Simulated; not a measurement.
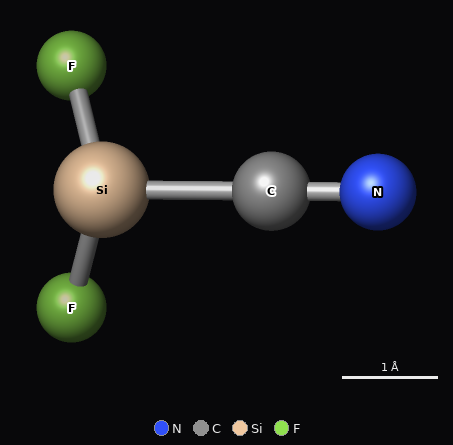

Figure 1. The structure as given in the input (ball-and-stick view, seen at a tilt). Bond lengths as drawn: C–N 1.15 Å, C–Si 1.83 Å and F–Si 1.57 Å.

**CF2NSi: geometry relaxation**

- system: CF2NSi, multiplicity 2
- method: r2SCAN/def2-SVP, UKS

Figures and captions count atoms from 1; the log counts them from 0 in places.

Log:
```
The last accepted step is kept in runs//last_step.txt (removed where the run ends without a failure and the disk answers)
Functional definition: r2SCAN
  name "r2SCAN"
  parameter k0 = 0.174
  parameter k1 = 0.065
  parameter a1 = 4.9479
  exchange = r2scan_x(k0 = k0, k1 = k1, a1 = a1)
  correlation = r2scan_c
822 factors; their error is unknown
mean field evaluation 1: about -15818.8937 eV, gradient 4.0e1 eV
mean field evaluation 2: about -15767.9105 eV, gradient 9.5e1 eV
mean field evaluation 4: about -15826.0436 eV, gradient 4.5e0 eV
mean field evaluation 8: about -15826.1845 eV, gradient 8.9e-2 eV
mean field evaluation 16: about -15826.1326 eV, gradient 1.4e-3 eV
mean field -15826.13264515 eV, -581.5996473713 hartree, gradient 6.1e-5 eV, S^2 0.752115; 0 other end points of the search recorded, 0 dependent functions left out
the calculation of the forces begins
reference -15826.13265345 eV, -581.5996476764 hartree; 23, 22 occupied and 51, 52 virtual orbitals, 822 factors
relax step   1: F+E_penalty+E_count = -15826.13264515 eV  Δ(F+E_penalty+E_count) = +0.000e0 eV  max|allowed force component| = 1.688e0 eV/Å  Δτ_max = 0.0000 Å  (36 SCF iters, accepted)
these checks for a lower state are left out or cut short: starts, cluster_reference, orbital_swaps, neighbouring_geometries, increment
822 factors; their error is unknown
mean field -15826.20601104 eV, -581.6023435180 hartree, gradient 1.3e-5 eV, S^2 0.752210; 0 other end points of the search recorded, 0 dependent functions left out
the calculation of the forces begins
reference -15826.20601926 eV, -581.6023438202 hartree; 23, 22 occupied and 51, 52 virtual orbitals, 822 factors
relax step   2: F+E_penalty+E_count = -15826.20601104 eV  Δ(F+E_penalty+E_count) = -7.337e-2 eV  max|allowed force component| = 9.636e-1 eV/Å  Δτ_max = 0.0202 Å  (38 SCF iters, accepted)
these checks for a lower state are left out or cut short: starts, cluster_reference, orbital_swaps, neighbouring_geometries, increment
822 factors; their error is unknown
mean field evaluation 32: about -15826.2340 eV, gradient 1.9e-4 eV
mean field -15826.23401762 eV, -581.6033727408 hartree, gradient 1.5e-5 eV, S^2 0.752255; 0 other end points of the search recorded, 0 dependent functions left out
the calculation of the forces begins
reference -15826.23402576 eV, -581.6033730400 hartree; 23, 22 occupied and 51, 52 virtual orbitals, 822 factors
relax step   3: F+E_penalty+E_count = -15826.23401762 eV  Δ(F+E_penalty+E_count) = -2.801e-2 eV  max|allowed force component| = 1.000e-1 eV/Å  Δτ_max = 0.0208 Å  (38 SCF iters, accepted)
these checks for a lower state are left out or cut short: starts, cluster_reference, orbital_swaps, neighbouring_geometries, increment
822 factors; their error is unknown
mean field -15826.23501479 eV, -581.6034093863 hartree, gradient 1.8e-5 eV, S^2 0.752275; 0 other end points of the search recorded, 0 dependent functions left out
the calculation of the forces begins
reference -15826.23502293 eV, -581.6034096853 hartree; 23, 22 occupied and 51, 52 virtual orbitals, 822 factors
relax step   4: F+E_penalty+E_count = -15826.23501479 eV  Δ(F+E_penalty+E_count) = -9.972e-4 eV  max|allowed force component| = 6.389e-2 eV/Å  Δτ_max = 0.0059 Å  (39 SCF iters, accepted)
these checks for a lower state are left out or cut short: starts, cluster_reference, orbital_swaps, neighbouring_geometries, increment
822 factors; their error is unknown
mean field -15826.23677186 eV, -581.6034739572 hartree, gradient 1.9e-5 eV, S^2 0.752342; 0 other end points of the search recorded, 0 dependent functions left out
the calculation of the forces begins
reference -15826.23677999 eV, -581.6034742561 hartree; 23, 22 occupied and 51, 52 virtual orbitals, 822 factors
relax step   5: F+E_penalty+E_count = -15826.23677186 eV  Δ(F+E_penalty+E_count) = -1.757e-3 eV  max|allowed force component| = 8.100e-2 eV/Å  Δτ_max = 0.0196 Å  (39 SCF iters, accepted)
these checks for a lower state are left out or cut short: starts, cluster_reference, orbital_swaps, neighbouring_geometries, increment
822 factors; their error is unknown
mean field -15826.23734693 eV, -581.6034950909 hartree, gradient 2.3e-5 eV, S^2 0.752377; 0 other end points of the search recorded, 0 dependent functions left out
the calculation of the forces begins
reference -15826.23735507 eV, -581.6034953897 hartree; 23, 22 occupied and 51, 52 virtual orbitals, 822 factors
relax step   6: F+E_penalty+E_count = -15826.23734693 eV  Δ(F+E_penalty+E_count) = -5.751e-4 eV  max|allowed force component| = 5.571e-2 eV/Å  Δτ_max = 0.0125 Å  (38 SCF iters, accepted)
these checks for a lower state are left out or cut short: starts, cluster_reference, orbital_swaps, neighbouring_geometries, increment
822 factors; their error is unknown
mean field -15826.23748731 eV, -581.6035002497 hartree, gradient 1.9e-5 eV, S^2 0.752382; 0 other end points of the search recorded, 0 dependent functions left out
the calculation of the forces begins
reference -15826.23749545 eV, -581.6035005487 hartree; 23, 22 occupied and 51, 52 virtual orbitals, 822 factors
relax step   7: F+E_penalty+E_count = -15826.23748731 eV  Δ(F+E_penalty+E_count) = -1.404e-4 eV  max|allowed force component| = 7.738e-3 eV/Å  Δτ_max = 0.0035 Å  (39 SCF iters, accepted)
822 factors; their error is unknown
mean field evaluation 64: about -15826.2375 eV, gradient 1.9e-5 eV
```

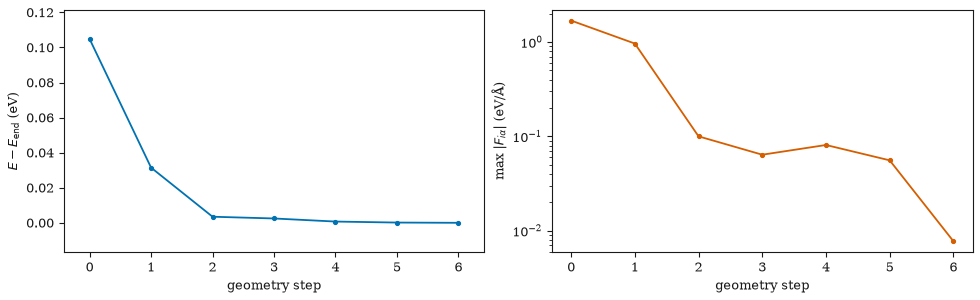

Figure 2. Progress of the relaxation, step by step (the first geometry is step 0 here and step 1 in the log).

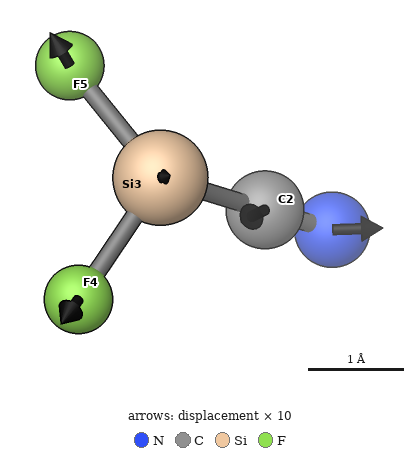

Figure 3. The starting structure with the displacements as black arrows, magnified 10 times (ball-and-stick view, seen at a tilt). The two geometries are laid on each other by the best rigid fit. The largest moves after the best rigid fit, 0.055 Å, are those of N1 and C2. Largest moves by element: N 0.055 Å, C 0.054 Å, F 0.043 Å, Si 0.014 Å. Distances before and after: Si3–F4 1.567 → 1.611 Å, C2–Si3 1.827 → 1.850 Å, N1–C2 1.150 → 1.166 Å. Among the angles that change: N1–C2–Si3 179.1° → 172.5°. After 6 geometry steps the energy has fallen by 0.105 eV. The largest force component goes from 1.7 to 0.0077 eV/Å. (Atoms are counted from 1 in the order of the input.)

```
mean field -15826.23748731 eV, -581.6035002497 hartree, gradient 1.9e-5 eV, S^2 0.752382; 1 other end points of the search recorded, 0 dependent functions left out
the calculation of the forces begins
reference -15826.23749545 eV, -581.6035005487 hartree; 23, 22 occupied and 51, 52 virtual orbitals, 822 factors
Total energy: -15826.23749545 eV, -581.6035005487 hartree
Atom 0 at     1.946732    -1.078600     1.126139 Å, force     0.007343    -0.002891     0.005747 eV/Å
Atom 1 at     1.052705    -0.650226     0.512465 Å, force    -0.007738     0.003037    -0.006030 eV/Å
Atom 2 at    -0.395493     0.185097    -0.279755 Å, force     0.000959    -0.000898    -0.000181 eV/Å
Atom 3 at    -1.529260    -0.931621    -0.528954 Å, force    -0.002010    -0.001396     0.001439 eV/Å
Atom 4 at     0.086117     0.749450    -1.709495 Å, force     0.001445     0.002149    -0.000975 eV/Å
Dipole moment:    -0.352745     0.326713    -0.017535 e Å
```

Trajectory as extended XYZ (Å, eV, eV/Å), 7 frames, from step=1 to step=7:
```
5
Properties=species:S:1:pos:R:3:forces:R:3 step=1 energy=-15826.13264
N     1.9254   -1.0922    1.0774    1.4747  -0.7247   0.9862
C     1.0301   -0.6093    0.5400   -1.0411   0.4160  -0.8329
Si   -0.3944    0.1767   -0.2903    0.1926   0.9934   1.6883
F    -1.4879   -0.9203   -0.5277   -1.2163  -1.2822  -0.2591
F     0.0876    0.7192   -1.6790    0.5901   0.5974  -1.5826
5
Properties=species:S:1:pos:R:3:forces:R:3 step=2 energy=-15826.20601
N     1.9405   -1.0981    1.0895   -0.1172   0.1202   0.0111
C     1.0333   -0.6131    0.5390    0.3188  -0.2755   0.0435
Si   -0.4030    0.1874   -0.2868    0.1531   0.5255   0.9636
F    -1.5016   -0.9300   -0.5285   -0.6728  -0.7005  -0.1462
F     0.0916    0.7279   -1.6928    0.3180   0.3303  -0.8720
5
Properties=species:S:1:pos:R:3:forces:R:3 step=3 energy=-15826.23402
N     1.9461   -1.0972    1.0986   -0.0309   0.0577   0.0400
C     1.0413   -0.6216    0.5378    0.0288  -0.0814  -0.0769
Si   -0.4057    0.1943   -0.2805    0.0274   0.0434   0.1000
F    -1.5187   -0.9417   -0.5272   -0.0349  -0.0330  -0.0152
F     0.0977    0.7403   -1.7084    0.0097   0.0134  -0.0480
5
Properties=species:S:1:pos:R:3:forces:R:3 step=4 energy=-15826.23502
N     1.9466   -1.0947    1.1028   -0.0293   0.0499   0.0311
C     1.0431   -0.6259    0.5341    0.0193  -0.0633  -0.0639
Si   -0.4046    0.1939   -0.2796    0.0107   0.0016   0.0171
F    -1.5211   -0.9414   -0.5273    0.0136   0.0204  -0.0024
F     0.0968    0.7422   -1.7096   -0.0143  -0.0087   0.0181
5
Properties=species:S:1:pos:R:3:forces:R:3 step=5 energy=-15826.23677
N     1.9479   -1.0858    1.1173   -0.0648   0.0475  -0.0211
C     1.0491   -0.6402    0.5220    0.0507  -0.0490  -0.0003
Si   -0.3992    0.1890   -0.2792   -0.0212  -0.0295  -0.0717
F    -1.5279   -0.9366   -0.5285    0.0646   0.0644   0.0122
F     0.0908    0.7477   -1.7113   -0.0293  -0.0333   0.0810
5
Properties=species:S:1:pos:R:3:forces:R:3 step=6 energy=-15826.23735
N     1.9465   -1.0798    1.1239   -0.0409   0.0202  -0.0271
C     1.0513   -0.6485    0.5130    0.0387  -0.0122   0.0357
Si   -0.3972    0.1877   -0.2784    0.0017  -0.0405  -0.0557
F    -1.5280   -0.9336   -0.5285    0.0185   0.0353   0.0101
F     0.0883    0.7483   -1.7096   -0.0181  -0.0028   0.0370
5
Properties=species:S:1:pos:R:3:forces:R:3 step=7 energy=-15826.23749
N     1.9467   -1.0786    1.1261    0.0073  -0.0029   0.0057
C     1.0527   -0.6502    0.5125   -0.0077   0.0030  -0.0060
Si   -0.3955    0.1851   -0.2798    0.0010  -0.0009  -0.0002
F    -1.5293   -0.9316   -0.5290   -0.0020  -0.0014   0.0014
F     0.0861    0.7494   -1.7095    0.0014   0.0021  -0.0010
```

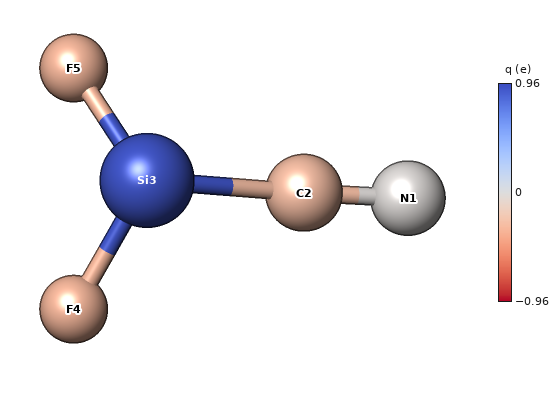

Figure 4. Mulliken charges, as the colour of each atom (ball-and-stick view, seen at a tilt; atoms are numbered from 1 in the order of the input). By element: N −0.02, C −0.27, Si +0.91 and F −0.31 e.

This output came from the following input.

The input:
```yaml
crystal:
  periodic: [false, false, false]
  atoms:
    - symbol: "N"
      position_ang: [1.925400, -1.092200, 1.077400]
    - symbol: C
      position_ang: [1.030100, -0.609300, 0.540000]
    - symbol: Si
      position_ang: [-0.394400, 0.176700, -0.290300]
    - symbol: F
      position_ang: [-1.487900, -0.920300, -0.527700]
    - symbol: F
      position_ang: [0.087600, 0.719200, -1.679000]
basis:
  gaussian:
    orbitals: def2-SVP
magnetization:
  spin_polarized: true
  initial_magnetization: 1
hamiltonian:
  xc: {name: r2SCAN}
relax: {}
```

Launched with:
```bash
dft run in.yaml --threads 1 --pin off --max-ram 3480MiB --events-out events.jsonl --progress --plain --runs-dir runs
```

Key numbers:

- outcome: converged
- total energy: −581.603501 hartree
- basis functions: 74
- largest force: 0.010 eV/Å
- ⟨S²⟩: 0.752
- SCF solution under orbital rotations: stable
- dipole moment: 2.31 D
- hardware: 1 thread of Arm Neoverse V2, 24 GiB of memory available, shared host
- wall time: 60 s
- peak memory: 0.19 GiB
